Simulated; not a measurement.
Consider CH₅FSi₂.

The calculation's input:

```
crystal:
  periodic: [false, false, false]
  atoms:
    - {symbol: C, position_ang: [-2.081157, -0.528386, -1.277372]}
    - {symbol: F, position_ang: [0.023359, -2.195658, -0.257983]}
    - {symbol: Si, position_ang: [-3.261947, 0.373858, -0.422350]}
    - {symbol: Si, position_ang: [-1.532416, -2.204544, -0.763125]}
    - {symbol: H, position_ang: [-1.643254, -0.079343, -2.177303]}
    - {symbol: H, position_ang: [-3.913193, -0.147816, 0.802408]}
    - {symbol: H, position_ang: [-3.744001, 1.712993, -0.841873]}
    - {symbol: H, position_ang: [-2.367137, -2.672572, 0.377706]}
    - {symbol: H, position_ang: [-1.585382, -3.177380, -1.889003]}
basis:
  gaussian:
    orbitals: def2-TZVPD
output: {forces: true, orbitals: {seedname: orbitals}}
hamiltonian:
  xc: pbe0
```

Run with:

```sh
dft run input.yaml --threads 1 --pin off --max-ram 2610MiB --events-out events.jsonl --progress --plain --runs-dir runs
```

Geometry: B3LYP-D3(BJ)/def2-SVP.

Level of theory: isolated molecule in a Gaussian basis; Kohn-Sham density functional theory, functional PBE0.

**Predict the electron density and electron localisation function between the atoms.**

C–Si (1.71 Å): ρ is about 1.2 e/Å³ halfway; the ELF peaks at about 0.90 between the atoms; a covalent bond.
C–H (1.10 Å): ρ at the midpoint is about 1.9 e/Å³; the ELF climbs to about 1 towards the hydrogen, as it does in any bond to H; an ordinary covalent bond to hydrogen.
C–Si (1.84 Å): ρ at the midpoint is about 1 e/Å³; the ELF peaks at about 0.95 between the atoms, as expected for a shared electron pair.
Si–H (1.48 Å): ρ at the midpoint is about 0.83 e/Å³; the ELF climbs to about 1 towards the hydrogen.

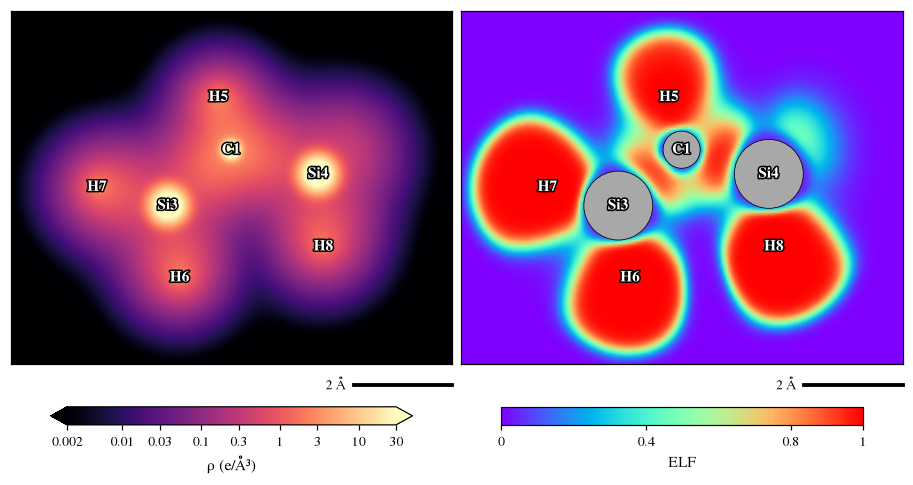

Computed electron density and electron localisation function on the plane of atoms Si4, C1 and H5, in this order. Grey discs cover the atomic cores in the ELF map. 

The run behind this (9 atoms in its input) took 15 s on one thread of Intel Xeon Platinum 8488C (Sapphire Rapids). The host was shared, and the program was a development build.
